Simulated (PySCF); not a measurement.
# C5H9ClO2S: magnetic properties

What do calculations give for the magnetic properties of C5H9ClO2S (`O=S(=O)(Cl)C1CCCC1`)?

Computed with PySCF 2.14.0 and routines of our own; the level stands in each step. Atoms count from 0.

## 1. The system as given

18 atoms, charge 0, multiplicity 1; geometry from: GFN2-xTB.

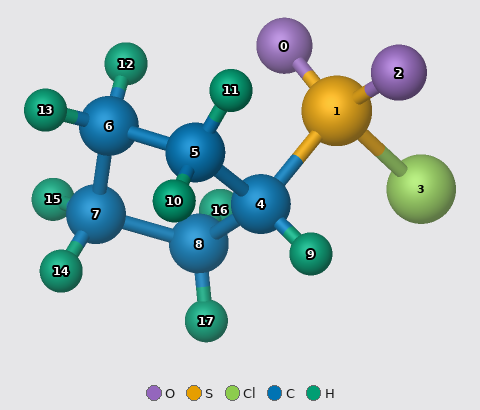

The starting geometry (oxygen purple, sulfur amber, chlorine green, carbon blue, hydrogen teal).

## 2. Magnetic properties: GIAO BHandHLYP/pcSseg-1

The job: settings as JSON, then the geometry in Å.

```
{"job": {"kind": "mag", "xc": "BHandHLYP", "basis": "pcSseg-1", "isotopologues": 0}, "charge": 0, "multiplicity": 1}
O      1.427080     1.685568    -0.868445
S      1.913182     0.671922     0.010426
O      2.628884     1.072107     1.178946
Cl     3.198110    -0.475019    -1.089302
C      0.631592    -0.546578     0.425801
C     -0.376401     0.216707     1.270351
C     -1.370256     0.743896     0.237117
C     -1.496309    -0.423437    -0.739861
C     -0.062564    -0.958426    -0.862944
H      1.171320    -1.328678     0.950178
H     -0.872249    -0.462142     1.967591
H      0.109154     1.007691     1.841191
H     -0.945805     1.609008    -0.271316
H     -2.324000     1.024887     0.679577
H     -2.146423    -1.190855    -0.317127
H     -1.903203    -0.119454    -1.701189
H      0.445221    -0.484870    -1.704309
H     -0.036091    -2.036012    -1.018342
```

Method: GIAO BHandHLYP/pcSseg-1 magnetisability, rotational g tensor and spin-rotation constants, non-relativistic, gas phase.

On the command line:

```
$ OMP_NUM_THREADS=1 python excited_run.py task.json out
```

The driver reads the jobs from task.json and runs them one after another.

The program printed:

```text
coarse grid: 16432 points
cycle   1  E = -1204.1345083810  dE =  2.389e+00  |g| = 1.120e+00  |ddm| = 4.021e+00
cycle   2  E = -1203.8901694926  dE =  2.443e-01  |g| = 1.647e+00  |ddm| = 2.088e+00
cycle   3  E = -1204.3739205451  dE = -4.838e-01  |g| = 9.407e-02  |ddm| = 1.289e+00
cycle   4  E = -1204.3754139044  dE = -1.493e-03  |g| = 5.648e-02  |ddm| = 1.487e-01
cycle   5  E = -1204.3761399217  dE = -7.260e-04  |g| = 6.648e-03  |ddm| = 5.550e-02
cycle   6  E = -1204.3761500386  dE = -1.012e-05  |g| = 2.199e-03  |ddm| = 9.885e-03
cycle   7  E = -1204.3761510688  dE = -1.030e-06  |g| = 7.585e-04  |ddm| = 2.724e-03
final grid: 150296 points
cycle   8  E = -1204.4319137785  dE = -2.147e-05  |g| = 3.331e-03  |ddm| = 1.580e-02
cycle   9  E = -1204.4319134374  dE =  3.411e-07  |g| = 3.671e-03  |ddm| = 6.137e-03
cycle  10  E = -1204.4319164469  dE = -3.010e-06  |g| = 4.887e-04  |ddm| = 3.285e-03
cycle  11  E = -1204.4319164808  dE = -3.393e-08  |g| = 2.510e-04  |ddm| = 5.238e-04
cycle  12  E = -1204.4319164931  dE = -1.231e-08  |g| = 3.964e-05  |ddm| = 2.172e-04
cycle  13  E = -1204.4319164935  dE = -3.242e-10  |g| = 1.733e-05  |ddm| = 4.613e-05
converged SCF energy = -1204.4319164935

Magnetisability tensor (1e-30 J/T^2)
    -1657.18       55.51       66.60
       55.51    -1615.97       -9.91
       66.60       -9.91    -1585.34
isotropic -1619.49   principal values   -1723.38  -1596.20  -1538.90
isotropic susceptibility -97.528 1e-6 cm^3/mol

Inertial axes            a          b          c
rot. const./GHz      2.1765     0.9446     0.8137
chi total          -100.570    -96.203    -95.812
chi diamagnetic    -677.574  -1367.015  -1561.801
chi paramagnetic    577.004   1270.812   1465.989
quadrupole/D A        2.994     -2.322     -0.672
g nuclear            0.5653     0.5527     0.5502
g electronic        -0.5900    -0.5640    -0.5604
g total             -0.0247    -0.0113    -0.0102

Spin-rotation constants (kHz, H = +C I.J)
atom  isotope        aa         bb         cc
  3   35Cl        0.805      0.354      0.459
  9     1H       -0.191     -0.120      0.031
 10     1H       -0.145     -0.105     -0.018
 11     1H       -0.183      0.015     -0.097
 12     1H       -0.154     -0.099     -0.009
 13     1H        0.022     -0.087     -0.093
 14     1H       -0.107     -0.098     -0.037
 15     1H       -0.216     -0.076     -0.006
 16     1H       -0.143     -0.080     -0.031
 17     1H       -0.246     -0.013     -0.052
  0    17O*      -0.510     -0.227     -0.265
  1    33S*       1.018      0.395      0.340
  4    13C*       0.458      0.233      0.210
  5    13C*       0.359      0.147      0.131
  6    13C*       0.352      0.137      0.134
* in the singly substituted isotopologue
```

Wall time 46 s (1 thread of Arm Neoverse V2, shared host); peak memory 0.95 GiB.

From this job:

| quantity | value |
| --- | --- |
| magnetisability | -1619·10⁻³⁰ J/T² |
| molar susceptibility | -97.5·10⁻⁶ cm³/mol |
| rotational g (a, b, c) | -0.0247, -0.0113, -0.0102 |

## 3. Magnetic properties: GIAO HSE06/6-31G*, grid 1

Settings changed since step 2:

```diff
@@ -1,2 +1,2 @@
-{"job": {"kind": "mag", "xc": "BHandHLYP", "basis": "pcSseg-1", "isotopologues": 0}, "charge": 0, "multiplicity": 1}
+{"job": {"kind": "mag", "xc": "HSE06", "basis": "6-31G*", "grid": 1}, "charge": 0, "multiplicity": 1}
 O      1.427080     1.685568    -0.868445
```

Level: GIAO HSE06/6-31G* magnetisability, rotational g tensor and spin-rotation constants, non-relativistic, gas phase.

The program printed:

```text
final grid: 71144 points
cycle   1  E = -1203.8186317039  dE =  2.015e+00  |g| = 1.138e+00  |ddm| = 4.253e+00
cycle   2  E = -1202.9942726825  dE =  8.244e-01  |g| = 2.341e+00  |ddm| = 3.173e+00
cycle   3  E = -1204.0643419536  dE = -1.070e+00  |g| = 2.232e-01  |ddm| = 2.399e+00
cycle   4  E = -1204.0758997966  dE = -1.156e-02  |g| = 1.003e-01  |ddm| = 4.026e-01
cycle   5  E = -1204.0783872334  dE = -2.487e-03  |g| = 2.132e-02  |ddm| = 1.237e-01
cycle   6  E = -1204.0784884207  dE = -1.012e-04  |g| = 8.115e-03  |ddm| = 3.228e-02
cycle   7  E = -1204.0785003249  dE = -1.190e-05  |g| = 2.886e-03  |ddm| = 9.598e-03
cycle   8  E = -1204.0785021020  dE = -1.777e-06  |g| = 4.167e-04  |ddm| = 3.320e-03
cycle   9  E = -1204.0785021649  dE = -6.283e-08  |g| = 1.531e-04  |ddm| = 5.590e-04
cycle  10  E = -1204.0785021704  dE = -5.498e-09  |g| = 3.012e-05  |ddm| = 1.705e-04
cycle  11  E = -1204.0785021705  dE = -1.685e-10  |g| = 1.717e-05  |ddm| = 4.493e-05
converged SCF energy = -1204.0785021705

Magnetisability tensor (1e-30 J/T^2)
    -1620.62       56.78       74.32
       56.78    -1576.00       -9.51
       74.32       -9.51    -1541.27
isotropic -1579.29   principal values   -1690.73  -1556.85  -1490.30
isotropic susceptibility -95.107 1e-6 cm^3/mol

Inertial axes            a          b          c
rot. const./GHz      2.1765     0.9446     0.8137
chi total           -98.482    -93.589    -93.251
chi diamagnetic    -674.338  -1364.534  -1559.380
chi paramagnetic    575.856   1270.944   1466.129
quadrupole/D A        2.106     -1.929     -0.177
g nuclear            0.5653     0.5527     0.5502
g electronic        -0.5888    -0.5640    -0.5605
g total             -0.0236    -0.0114    -0.0103

Spin-rotation constants (kHz, H = +C I.J)
atom  isotope        aa         bb         cc
  3   35Cl        0.761      0.343      0.440
  9     1H       -0.200     -0.121      0.030
 10     1H       -0.149     -0.108     -0.020
 11     1H       -0.188      0.014     -0.100
 12     1H       -0.154     -0.102     -0.011
 13     1H        0.021     -0.090     -0.095
 14     1H       -0.110     -0.100     -0.038
 15     1H       -0.222     -0.079     -0.007
 16     1H       -0.149     -0.082     -0.031
 17     1H       -0.255     -0.015     -0.054
  0    17O*      -0.476     -0.218     -0.254
  1    33S*       0.953      0.365      0.315
  4    13C*       0.417      0.212      0.193
  5    13C*       0.326      0.134      0.118
  6    13C*       0.319      0.122      0.121
* in the singly substituted isotopologue
```

It took 45 s on 1 thread of Arm Neoverse V2, shared host; peak memory 0.95 GiB.

Key values:

| quantity | value |
| --- | --- |
| magnetisability | -1579·10⁻³⁰ J/T² |
| molar susceptibility | -95.1·10⁻⁶ cm³/mol |
| rotational g (a, b, c) | -0.0236, -0.0114, -0.0103 |

## 4. Magnetic properties: GIAO mPW1PW91/6-31G

The job: settings as JSON, then the geometry in Å.

```
{"job": {"kind": "mag", "xc": "mPW1PW91", "basis": "6-31G", "scf": {"max_cycle": 67}}, "charge": 0, "multiplicity": 1}
O      1.569788     1.854125    -0.955290
S      2.104500     0.739114     0.011469
O      2.891772     1.179318     1.296841
Cl     3.517921    -0.522521    -1.198232
C      0.694751    -0.601236     0.468381
C     -0.414041     0.238378     1.397386
C     -1.507282     0.818286     0.260829
C     -1.645940    -0.465781    -0.813847
C     -0.068820    -1.054269    -0.949238
H      1.288452    -1.461546     1.045196
H     -0.959474    -0.508356     2.164350
H      0.120069     1.108460     2.025310
H     -1.040386     1.769909    -0.298448
H     -2.556400     1.127376     0.747535
H     -2.361065    -1.309941    -0.348840
H     -2.093523    -0.131399    -1.871308
H      0.489743    -0.533357    -1.874740
H     -0.039700    -2.239613    -1.120176
```

Method: GIAO mPW1PW91/6-31G magnetisability, rotational g tensor and spin-rotation constants, non-relativistic, gas phase.

The program printed:

```text
final grid: 150296 points
cycle   1  E = -1203.9031504099  dE =  6.190e-01  |g| = 1.229e+00  |ddm| = 4.002e+00
cycle   2  E = -1201.5395030537  dE =  2.364e+00  |g| = 3.188e+00  |ddm| = 5.191e+00
cycle   3  E = -1204.1665019388  dE = -2.627e+00  |g| = 5.984e-01  |ddm| = 4.288e+00
cycle   4  E = -1204.2847407875  dE = -1.182e-01  |g| = 1.809e-01  |ddm| = 1.167e+00
cycle   5  E = -1204.2929480409  dE = -8.207e-03  |g| = 1.009e-01  |ddm| = 3.770e-01
cycle   6  E = -1204.2956349380  dE = -2.687e-03  |g| = 3.472e-02  |ddm| = 1.456e-01
cycle   7  E = -1204.2957824297  dE = -1.475e-04  |g| = 2.400e-02  |ddm| = 4.876e-02
cycle   8  E = -1204.2959190562  dE = -1.366e-04  |g| = 2.089e-03  |ddm| = 2.759e-02
cycle   9  E = -1204.2959202768  dE = -1.221e-06  |g| = 7.136e-04  |ddm| = 3.600e-03
cycle  10  E = -1204.2959204199  dE = -1.431e-07  |g| = 2.822e-04  |ddm| = 1.257e-03
cycle  11  E = -1204.2959204447  dE = -2.477e-08  |g| = 3.745e-05  |ddm| = 3.970e-04
cycle  12  E = -1204.2959204452  dE = -5.498e-10  |g| = 9.763e-06  |ddm| = 7.854e-05
converged SCF energy = -1204.2959204452

Magnetisability tensor (1e-30 J/T^2)
    -1632.11      115.34      139.03
      115.34    -1542.27      -70.35
      139.03      -70.35    -1539.44
isotropic -1571.27   principal values   -1802.21  -1474.83  -1436.79
isotropic susceptibility -94.624 1e-6 cm^3/mol

Inertial axes            a          b          c
rot. const./GHz      1.7988     0.7807     0.6725
chi total           -99.939    -95.410    -88.524
chi diamagnetic    -795.487  -1631.510  -1867.242
chi paramagnetic    695.548   1536.099   1778.718
quadrupole/D A        1.562     -1.815      0.253
g nuclear            0.5653     0.5527     0.5502
g electronic        -0.5878    -0.5634    -0.5619
g total             -0.0225    -0.0107    -0.0118

Spin-rotation constants (kHz, H = +C I.J)
atom  isotope        aa         bb         cc
  3   35Cl        1.142      0.454      0.678
  9     1H       -0.123     -0.080      0.032
 10     1H       -0.097     -0.072     -0.011
 11     1H       -0.125      0.011     -0.066
 12     1H       -0.097     -0.069     -0.005
 13     1H        0.020     -0.060     -0.063
 14     1H       -0.071     -0.067     -0.022
 15     1H       -0.150     -0.052     -0.002
 16     1H       -0.093     -0.053     -0.015
 17     1H       -0.169     -0.008     -0.032
  0    17O*      -0.824     -0.439     -0.445
  1    33S*       0.972      0.387      0.349
  4    13C*       0.497      0.258      0.239
  5    13C*       0.345      0.151      0.137
  6    13C*       0.353      0.128      0.129
* in the singly substituted isotopologue
```

Wall time 22 s (1 thread of Arm Neoverse V2, shared host); peak memory 0.63 GiB.

All coordinates were scaled by 1.1, so these values belong to a distorted geometry and are kept out of the summary.

## 5. The levels compared

| level | ξ (10⁻³⁰ J/T²) | g(a) | g(b) | gap (eV) | functions | time |
| --- | --- | --- | --- | --- | --- | --- |
| GIAO BHandHLYP/pcSseg-1 | -1619 | -0.0247 | -0.0113 | 10.20 | 212 | 46 s |
| GIAO HSE06/6-31G*, grid 1 | -1579 | -0.0236 | -0.0114 | 6.89 | 152 | 45 s |

## 6. Summary of results

| quantity | value |
| --- | --- |
| magnetisability (step 2, GIAO BHandHLYP/pcSseg-1) | -1619·10⁻³⁰ J/T² |
| molar susceptibility (step 2, GIAO BHandHLYP/pcSseg-1) | -97.5·10⁻⁶ cm³/mol |
| rotational g (a, b, c) (step 2, GIAO BHandHLYP/pcSseg-1) | -0.0247, -0.0113, -0.0102 |
| magnetisability over the levels | -1619 to -1579·10⁻³⁰ J/T² |
| runs | 0 failed, 1 ended on unsound input |

In words: The magnetisability spreads by 2.5 % over 2 levels of like cost. Two levels can agree by chance, so this spread shows no convergence. Vibrational averaging and real surroundings are missing from these values.
